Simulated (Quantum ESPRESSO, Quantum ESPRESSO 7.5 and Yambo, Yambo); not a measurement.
## A GW chain in Yambo: MgF2 (1T monolayer)

How does a plane-wave GW calculation on MgF2 (1T monolayer) run from the first input to the gap?

Main program and level: Quantum ESPRESSO 7.5 and Yambo 5.3.0; PBE and many-body steps on it, plane waves.

## (1) Set-up

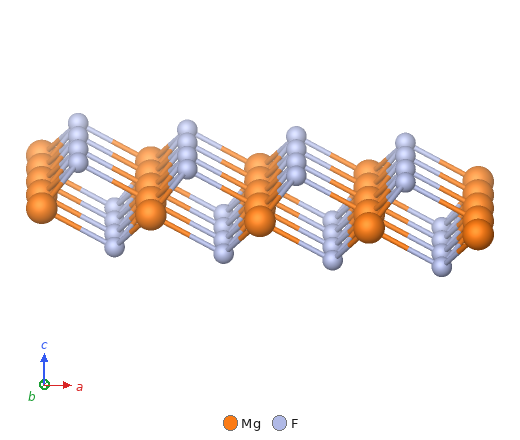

The starting structure, seen nearly edge on (magnesium orange, fluorine light blue). 4×4×1 cells are drawn. Some periodic images of atoms are drawn too.

The cell holds 3 atoms: 1 Mg and 2 F. Its edges and angles: a = 3.072 Å, b = 3.072 Å, c = 14.000 Å, α = 90.0°, β = 90.0°, γ = 120.0°. Vacuum lies along c.

The structure was relaxed with PBE. The runs that relaxed it are not among those shown.

## (2) Ground state

This step: Quantum ESPRESSO 7.5; DFT, PBE, plane waves, norm-conserving pseudopotentials.

The ground-state density comes first.

pw.in reads:

```
&control
  calculation = 'scf'
  prefix = 'x'
  outdir = 'o'
  pseudo_dir = 'pseudo'
/
&system
  ibrav = 0
  nat = 3
  ntyp = 2
  ecutwfc = 76.0
  nbnd = 17
  force_symmorphic = .true.
/
&electrons
  conv_thr = 1e-10
  electron_maxstep = 80
  mixing_beta = 0.5
/
ATOMIC_SPECIES
  Mg 24.305 Mg.upf
  F 18.998 F.upf
CELL_PARAMETERS angstrom
  3.0721990747 0.0000000003 0.0000000000
  -1.5360995376 2.6606024441 0.0000000000
  0.0000000000 0.0000000000 14.0000000000
ATOMIC_POSITIONS crystal
  Mg 0.0000000000 0.0000000000 0.5000000000
  F 0.3333333333 0.6666666667 0.5681603242
  F 0.6666666667 0.3333333333 0.4318396758
K_POINTS automatic
  12 12 1 0 0 0
```

On the command line:

```bash
> OMP_NUM_THREADS=1 mpirun -n 4 pw.x -nk 4 -in pw.in > pw.out
```

The log of the run:

```text
Program PWSCF v.7.5 starts

     This program is part of the open-source Quantum ESPRESSO suite
     for quantum simulation of materials; please cite
         "P. Giannozzi et al., J. Phys.:Condens. Matter 21 395502 (2009);
         "P. Giannozzi et al., J. Phys.:Condens. Matter 29 465901 (2017);
         "P. Giannozzi et al., J. Chem. Phys. 152 154105 (2020);
     in publications or presentations arising from this work. More details at
     Message from routine setup:
     using ibrav=0 with symmetry is DISCOURAGED, use correct ibrav instead

     G-vector sticks info

     bravais-lattice index     =            0
     lattice parameter (alat)  =       5.8056  a.u.
     unit-cell volume          =     772.2430 (a.u.)^3
     number of atoms/cell      =            3
     number of atomic types    =            2
     number of electrons       =        24.00
     number of Kohn-Sham states=           17
     kinetic-energy cutoff     =      76.0000  Ry
     charge density cutoff     =     304.0000  Ry
     scf convergence threshold =      1.0E-10
     mixing beta               =       0.5000
     number of iterations used =            8  plain     mixing
     Exchange-correlation= PBE
                           (   1   4   3   4   0   0   0)

     celldm(1)=   5.805615  celldm(2)=   0.000000  celldm(3)=   0.000000
     celldm(4)=   0.000000  celldm(5)=   0.000000  celldm(6)=   0.000000

     crystal axes: (cart. coord. in units of alat)
               a(1) = (   1.000000   0.000000   0.000000 )
               a(2) = (  -0.500000   0.866025   0.000000 )
               a(3) = (   0.000000   0.000000   4.556996 )

     reciprocal axes: (cart. coord. in units 2 pi/alat)
               b(1) = (  1.000000  0.577350 -0.000000 )
               b(2) = ( -0.000000  1.154701  0.000000 )
               b(3) = (  0.000000 -0.000000  0.219443 )
     Pseudo is Norm-conserving, Zval = 10.0
     Generated using ONCVPSP code by D. R. Hamann
     Using radial grid of 1510 points,  4 beta functions with:
     Pseudo is Norm-conserving + core correction, Zval =  7.0
     Generated using ONCVPSP code by D. R. Hamann
     Using radial grid of  832 points,  5 beta functions with:
     Mg               10.00    24.30500     Mg( 1.00)
     F                 7.00    18.99800     F ( 1.00)

     12 Sym. Ops., with inversion, found

   Cartesian axes

     site n.     atom                  positions (alat units)
         1        Mg     tau(   1) = (   0.0000000   0.0000000   2.2784982  )
         2        F      tau(   2) = (  -0.0000000   0.5773503   2.5891045  )
         3        F      tau(   3) = (   0.5000000   0.2886751   1.9678918  )

     number of k points=    19
                       cart. coord. in units 2pi/alat
        k(    1) = (   0.0000000   0.0000000   0.0000000), wk =   0.0138889
        k(    2) = (  -0.0000000   0.0962250   0.0000000), wk =   0.0833333
        k(    3) = (  -0.0000000   0.1924501   0.0000000), wk =   0.0833333
        k(    4) = (  -0.0000000   0.2886751   0.0000000), wk =   0.0833333
        k(    5) = (  -0.0000000   0.3849002   0.0000000), wk =   0.0833333
        k(    6) = (  -0.0000000   0.4811252   0.0000000), wk =   0.0833333
        k(    7) = (   0.0000000  -0.5773503   0.0000000), wk =   0.0416667
        k(    8) = (   0.0833333   0.1443376   0.0000000), wk =   0.0833333
        k(    9) = (   0.0833333   0.2405626   0.0000000), wk =   0.1666667
        k(   10) = (   0.0833333   0.3367877   0.0000000), wk =   0.1666667
     [... 7 further rows ...]
        k(   18) = (   0.2500000   0.5292377   0.0000000), wk =   0.1666667
        k(   19) = (   0.3333333   0.5773503   0.0000000), wk =   0.0277778

     Dense  grid:    69021 G-vectors     FFT dimensions: (  36,  36, 150)

     Initial potential from superposition of free atoms

     starting charge      23.9992, renormalised to      24.0000
     Starting wfcs are   13 randomized atomic wfcs +    4 random wfcs

     per-process dynamical memory:    57.5 Mb

     Self-consistent Calculation

     iteration #  1     ecut=    76.00 Ry     beta= 0.50

     total energy              =    -217.73347299 Ry
     estimated scf accuracy    <       0.32548127 Ry

     iteration #  2     ecut=    76.00 Ry     beta= 0.50

     total energy              =    -217.82059947 Ry
     estimated scf accuracy    <       0.03271254 Ry

     iteration #  3     ecut=    76.00 Ry     beta= 0.50

     total energy              =    -217.82510767 Ry
     estimated scf accuracy    <       0.00346993 Ry

     iteration #  4     ecut=    76.00 Ry     beta= 0.50

     total energy              =    -217.82531070 Ry
     estimated scf accuracy    <       0.00010825 Ry

     iteration #  5     ecut=    76.00 Ry     beta= 0.50

     total energy              =    -217.82534076 Ry
     estimated scf accuracy    <       0.00000780 Ry

     iteration #  6     ecut=    76.00 Ry     beta= 0.50

     total energy              =    -217.82534248 Ry
     estimated scf accuracy    <       0.00000022 Ry

     iteration #  7     ecut=    76.00 Ry     beta= 0.50

     total energy              =    -217.82534248 Ry
     estimated scf accuracy    <       0.00000008 Ry

     iteration #  8     ecut=    76.00 Ry     beta= 0.50

     total energy              =    -217.82534250 Ry
     estimated scf accuracy    <          5.7E-09 Ry

     iteration #  9     ecut=    76.00 Ry     beta= 0.50

     End of self-consistent calculation

          k = 0.0000 0.0000 0.0000 (  8509 PWs)   bands (ev):

   -77.2604 -44.0523 -44.0058 -44.0058 -26.5811 -25.7483  -8.4509  -7.4583
    -7.4583  -6.8400  -6.8400  -6.7059   1.1433   2.7140   3.4243   4.9631
     5.2885

          k =-0.0000 0.0962 0.0000 (  8572 PWs)   bands (ev):

   -77.2601 -44.0516 -44.0098 -44.0066 -26.5502 -25.7487  -8.4413  -7.6288
    -7.4836  -6.9498  -6.8539  -6.6243   1.3792   2.8578   3.5771   5.1288
     5.4277

          k =-0.0000 0.1925 0.0000 (  8600 PWs)   bands (ev):

   -77.2594 -44.0495 -44.0205 -44.0088 -26.4634 -25.7513  -8.4482  -7.9863
    -7.5509  -7.1795  -6.8926  -6.5141   2.0228   3.2824   4.0323   5.6094
     5.8389

          k =-0.0000 0.2887 0.0000 (  8618 PWs)   bands (ev):

     [... further k-points ...]

     highest occupied, lowest unoccupied level (ev):    -6.4726    1.1433

!    total energy              =    -217.82534250 Ry
     estimated scf accuracy    <          3.6E-11 Ry

     The total energy is the sum of the following terms:
     one-electron contribution =    -805.06772152 Ry
     hartree contribution      =     402.81062784 Ry
     xc contribution           =     -38.26154865 Ry
     ewald contribution        =     222.69329984 Ry

     convergence has been achieved in   9 iterations

     XML data file, charge density, pseudopotentials, collected wavefunctions

=------------------------------------------------------------------------------=
   JOB DONE.
=------------------------------------------------------------------------------=
```

The job ended after 10 s (4 MPI ranks of Arm Neoverse V2, shared host; peak memory 0.4 GiB).

This step gave:

```
total energy               : -2963.6648 eV
gap                        : 7.616 eV
k of the valence top       : 0.1667, 0.1667, 0
k of the conduction bottom : 0, 0, 0
least direct gap           : 7.849 eV
```

The gap is indirect, with the least direct gap 0.23 eV higher.

## (3) Bands along the symmetry lines

Levels along a band path, at the cheap level, show where the edges lie and whether the meshes to come will hold them.

pw.in reads:

```
&control
  calculation = 'bands'
  prefix = 'x'
  outdir = 'o'
  pseudo_dir = 'pseudo'
/
&system
  ibrav = 0
  nat = 3
  ntyp = 2
  ecutwfc = 76.0
  nbnd = 18
  force_symmorphic = .true.
/
&electrons
  conv_thr = 1e-9
  electron_maxstep = 80
  diago_full_acc = .true.
  diago_thr_init = 5e-6
/
ATOMIC_SPECIES
  Mg 24.305 Mg.upf
  F 18.998 F.upf
CELL_PARAMETERS angstrom
  3.0721990747 0.0000000003 0.0000000000
  -1.5360995376 2.6606024441 0.0000000000
  0.0000000000 0.0000000000 14.0000000000
ATOMIC_POSITIONS crystal
  Mg 0.0000000000 0.0000000000 0.5000000000
  F 0.3333333333 0.6666666667 0.5681603242
  F 0.6666666667 0.3333333333 0.4318396758
K_POINTS crystal
  25
  0.00000000 0.00000000 0.00000000 1
  0.06250000 0.00000000 0.00000000 1
  0.12500000 0.00000000 0.00000000 1
  0.18750000 0.00000000 0.00000000 1
  0.25000000 0.00000000 0.00000000 1
  0.31250000 0.00000000 0.00000000 1
  0.37500000 0.00000000 0.00000000 1
  0.43750000 0.00000000 0.00000000 1
  0.50000000 0.00000000 0.00000000 1
  0.47916667 0.04166667 0.00000000 1
  0.45833333 0.08333333 0.00000000 1
  0.43750000 0.12500000 0.00000000 1
  0.41666666 0.16666666 0.00000000 1
  0.39583333 0.20833333 0.00000000 1
  0.37500000 0.25000000 0.00000000 1
  0.35416666 0.29166666 0.00000000 1
  0.33333333 0.33333333 0.00000000 1
  0.29166666 0.29166666 0.00000000 1
  0.25000000 0.25000000 0.00000000 1
  0.20833333 0.20833333 0.00000000 1
  0.16666666 0.16666666 0.00000000 1
  0.12500000 0.12500000 0.00000000 1
  0.08333333 0.08333333 0.00000000 1
  0.04166667 0.04166667 0.00000000 1
  0.00000000 0.00000000 0.00000000 1
```

The log of the run:

```text
[banner, memory and clock lines left out]
Program PWSCF v.7.5 starts

     Atomic positions and unit cell read from directory:
     o/x.save/

     Message from routine setup:
     using ibrav=0 with symmetry is DISCOURAGED, use correct ibrav instead

     G-vector sticks info

     bravais-lattice index     =            0
     lattice parameter (alat)  =       5.8056  a.u.
     unit-cell volume          =     772.2430 (a.u.)^3
     number of atoms/cell      =            3
     number of atomic types    =            2
     number of electrons       =        24.00
     number of Kohn-Sham states=           18
     kinetic-energy cutoff     =      76.0000  Ry
     charge density cutoff     =     304.0000  Ry
     Exchange-correlation= PBE
                           (   1   4   3   4   0   0   0)

     celldm(1)=   5.805615  celldm(2)=   0.000000  celldm(3)=   0.000000
     celldm(4)=   0.000000  celldm(5)=   0.000000  celldm(6)=   0.000000

     crystal axes: (cart. coord. in units of alat)
               a(1) = (   1.000000   0.000000   0.000000 )
               a(2) = (  -0.500000   0.866025   0.000000 )
               a(3) = (   0.000000   0.000000   4.556996 )

     reciprocal axes: (cart. coord. in units 2 pi/alat)
               b(1) = (  1.000000  0.577350 -0.000000 )
               b(2) = ( -0.000000  1.154701  0.000000 )
               b(3) = (  0.000000 -0.000000  0.219443 )
     Pseudo is Norm-conserving, Zval = 10.0
     Generated using ONCVPSP code by D. R. Hamann
     Using radial grid of 1510 points,  4 beta functions with:
     Pseudo is Norm-conserving + core correction, Zval =  7.0
     Generated using ONCVPSP code by D. R. Hamann
     Using radial grid of  832 points,  5 beta functions with:
     Mg               10.00    24.30500     Mg( 1.00)
     F                 7.00    18.99800     F ( 1.00)

     12 Sym. Ops., with inversion, found

   Cartesian axes

     site n.     atom                  positions (alat units)
         1        Mg     tau(   1) = (   0.0000000   0.0000000   2.2784982  )
         2        F      tau(   2) = (  -0.0000000   0.5773503   2.5891045  )
         3        F      tau(   3) = (   0.5000000   0.2886751   1.9678918  )

     number of k points=    25
                       cart. coord. in units 2pi/alat
        k(    1) = (   0.0000000   0.0000000   0.0000000), wk =   0.0800000
        k(    2) = (   0.0625000   0.0360844   0.0000000), wk =   0.0800000
        k(    3) = (   0.1250000   0.0721688   0.0000000), wk =   0.0800000
[...]
[... 13 further rows ...]
        k(   24) = (   0.0416667   0.0721688   0.0000000), wk =   0.0800000
        k(   25) = (   0.0000000   0.0000000   0.0000000), wk =   0.0800000

     Dense  grid:    69021 G-vectors     FFT dimensions: (  36,  36, 150)

     The potential is recalculated from file :
     o/x.save/charge-density

     Starting wfcs are   13 randomized atomic wfcs +    5 random wfcs

     Band Structure Calculation

     End of band structure calculation

          k = 0.0000 0.0000 0.0000 (  8509 PWs)   bands (ev):

   -77.2603 -44.0523 -44.0057 -44.0057 -26.5811 -25.7483  -8.4509  -7.4582
    -7.4582  -6.8399  -6.8399  -6.7059   1.1433   2.7140   3.4243   4.9631
     5.2885   7.6460

          k = 0.0625 0.0361 0.0000 (  8546 PWs)   bands (ev):

   -77.2601 -44.0518 -44.0080 -44.0062 -26.5635 -25.7484  -8.4448  -7.5597
[...]
5.3669   7.7305

          k = 0.1250 0.0722 0.0000 (  8600 PWs)   bands (ev):

[...]
5.6002   7.9792

[...]
k = 0.0417 0.0722 0.0000 (  8566 PWs)   bands (ev):

[...]
5.3930   7.7585

          k = 0.0000 0.0000 0.0000 (  8509 PWs)   bands (ev):

   -77.2603 -44.0523 -44.0057 -44.0057 -26.5811 -25.7483  -8.4509  -7.4582
    -7.4582  -6.8399  -6.8399  -6.7059   1.1433   2.7140   3.4243   4.9631
     5.2885   7.6460

     XML data file, pseudopotentials, collected wavefunctions
```

Wall time 5.1 s (4 MPI ranks); peak memory 0.32 GiB.

Numbers from this step:

* gap: 7.616 eV
* k of the valence top: 0.1667, 0.1667, 0
* k of the conduction bottom: 0, 0, 0
* least direct gap: 7.849 eV

The gap is 7.616 eV, as in the run before at this level.

Electronic bands along the path, in eV, zero at the top of the highest filled band:

```csv
point,band 9,band 10,band 11,band 12,band 13,band 14,band 15,band 16
Γ,-0.99,-0.37,-0.37,-0.23,7.62,9.19,9.90,11.44
M,-1.33,-0.58,-0.53,-0.27,12.71,13.10,13.71,13.93
K,-2.15,-1.07,-0.27,-0.27,13.86,14.29,14.29,14.68
Γ,-0.99,-0.37,-0.37,-0.23,7.62,9.19,9.90,11.44
```

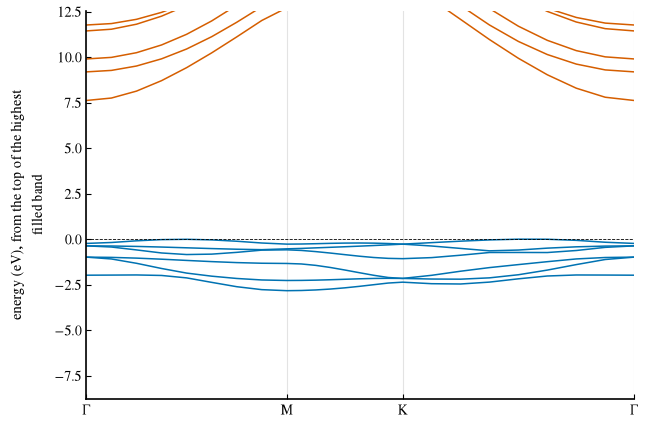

Electronic bands along the path; lines of filled and empty bands in two colours.

## (4) Empty states on the mesh, 9×9×1 mesh, 65 bands

The sums over transitions need many empty states on a uniform mesh; this step solves for them.

pw.in reads:

```
&control
  calculation = 'nscf'
  prefix = 'x'
  outdir = 'o'
  pseudo_dir = 'pseudo'
/
&system
  ibrav = 0
  nat = 3
  ntyp = 2
  ecutwfc = 76.0
  nbnd = 65
  force_symmorphic = .true.
/
&electrons
  conv_thr = 1e-9
  electron_maxstep = 80
  diago_full_acc = .true.
  diago_thr_init = 5e-6
/
ATOMIC_SPECIES
  Mg 24.305 Mg.upf
  F 18.998 F.upf
CELL_PARAMETERS angstrom
  3.0721990747 0.0000000003 0.0000000000
  -1.5360995376 2.6606024441 0.0000000000
  0.0000000000 0.0000000000 14.0000000000
ATOMIC_POSITIONS crystal
  Mg 0.0000000000 0.0000000000 0.5000000000
  F 0.3333333333 0.6666666667 0.5681603242
  F 0.6666666667 0.3333333333 0.4318396758
K_POINTS automatic
  9 9 1 0 0 0
```

The log of the run:

```text
[banner, memory and clock lines left out]
Program PWSCF v.7.5 starts

     Atomic positions and unit cell read from directory:
     o/x.save/

     Message from routine setup:
     using ibrav=0 with symmetry is DISCOURAGED, use correct ibrav instead

     G-vector sticks info

     bravais-lattice index     =            0
     lattice parameter (alat)  =       5.8056  a.u.
     unit-cell volume          =     772.2430 (a.u.)^3
     number of atoms/cell      =            3
     number of atomic types    =            2
     number of electrons       =        24.00
     number of Kohn-Sham states=           65
     kinetic-energy cutoff     =      76.0000  Ry
     charge density cutoff     =     304.0000  Ry
     Exchange-correlation= PBE
                           (   1   4   3   4   0   0   0)

     celldm(1)=   5.805615  celldm(2)=   0.000000  celldm(3)=   0.000000
     celldm(4)=   0.000000  celldm(5)=   0.000000  celldm(6)=   0.000000

     crystal axes: (cart. coord. in units of alat)
               a(1) = (   1.000000   0.000000   0.000000 )
               a(2) = (  -0.500000   0.866025   0.000000 )
               a(3) = (   0.000000   0.000000   4.556996 )

     reciprocal axes: (cart. coord. in units 2 pi/alat)
               b(1) = (  1.000000  0.577350 -0.000000 )
               b(2) = ( -0.000000  1.154701  0.000000 )
               b(3) = (  0.000000 -0.000000  0.219443 )
     Pseudo is Norm-conserving, Zval = 10.0
     Generated using ONCVPSP code by D. R. Hamann
     Using radial grid of 1510 points,  4 beta functions with:
     Pseudo is Norm-conserving + core correction, Zval =  7.0
     Generated using ONCVPSP code by D. R. Hamann
     Using radial grid of  832 points,  5 beta functions with:
     Mg               10.00    24.30500     Mg( 1.00)
     F                 7.00    18.99800     F ( 1.00)

     12 Sym. Ops., with inversion, found

   Cartesian axes

     site n.     atom                  positions (alat units)
         1        Mg     tau(   1) = (   0.0000000   0.0000000   2.2784982  )
         2        F      tau(   2) = (  -0.0000000   0.5773503   2.5891045  )
         3        F      tau(   3) = (   0.5000000   0.2886751   1.9678918  )

     number of k points=    12
                       cart. coord. in units 2pi/alat
        k(    1) = (   0.0000000   0.0000000   0.0000000), wk =   0.0246914
        k(    2) = (  -0.0000000   0.1283001   0.0000000), wk =   0.1481481
        k(    3) = (  -0.0000000   0.2566001   0.0000000), wk =   0.1481481
[...]
k(   11) = (   0.2222222   0.5132002   0.0000000), wk =   0.2962963
        k(   12) = (   0.3333333   0.5773503   0.0000000), wk =   0.0493827

     Dense  grid:    69021 G-vectors     FFT dimensions: (  36,  36, 150)

     The potential is recalculated from file :
     o/x.save/charge-density

     Starting wfcs are   13 randomized atomic wfcs +   52 random wfcs

     Band Structure Calculation

     End of band structure calculation

          k = 0.0000 0.0000 0.0000 (  8509 PWs)   bands (ev):

   -77.2603 -44.0523 -44.0057 -44.0057 -26.5811 -25.7483  -8.4509  -7.4582
    -7.4582  -6.8399  -6.8399  -6.7059   1.1433   2.7140   3.4243   4.9631
     5.2885   7.6460   9.2396  12.4942  13.3869  13.8677  13.8677  14.2738
[...]
30.6065

          k =-0.0000 0.1283 0.0000 (  8598 PWs)   bands (ev):

[...]
31.6405

          k =-0.0000 0.2566 0.0000 (  8606 PWs)   bands (ev):

[...]
27.4286  27.7749  28.3010  28.7058  29.1235  29.6175  29.9635  30.0052
    30.0549  30.7636  30.8235  30.9663  31.2814  31.6959  31.7716  32.7412
    33.3891

          k =-0.0000 0.3849 0.0000 (  8664 PWs)   bands (ev):

     [... further k-points ...]

     highest occupied, lowest unoccupied level (ev):    -6.4808    1.1433

     XML data file, pseudopotentials, collected wavefunctions
```

Run time: 9.9 s. Hardware: 4 MPI ranks; peak memory 0.46 GiB; 39 s of CPU time.

This step gave:

* gap: 7.624 eV
* k of the valence top: 0.1111, 0.2222, 0
* k of the conduction bottom: 0, 0, 0
* least direct gap: 7.849 eV
* k points computed: 12
* lowest point of the top converged band, above the valence top: 37.09 eV

On this mesh the gap is 7.624 eV.

(Part 1 of 2 ends here.)

[Paths, hosts, dates, memory and timing lines, banners, echoed tables and standing remarks are left out of the program output.]

[Logs are printed without paths, hosts, clocks, repeated set-up lines and the standing remarks that a program may print on its own settings, such as how far it seeks lower states.]

[Runs of the session that timed out or met a known fault of the program may be left out.]

[Hosts, paths, dates, database ids (printed as entryN), source tags and the programs' standing remarks are cut or masked in the printed files.]
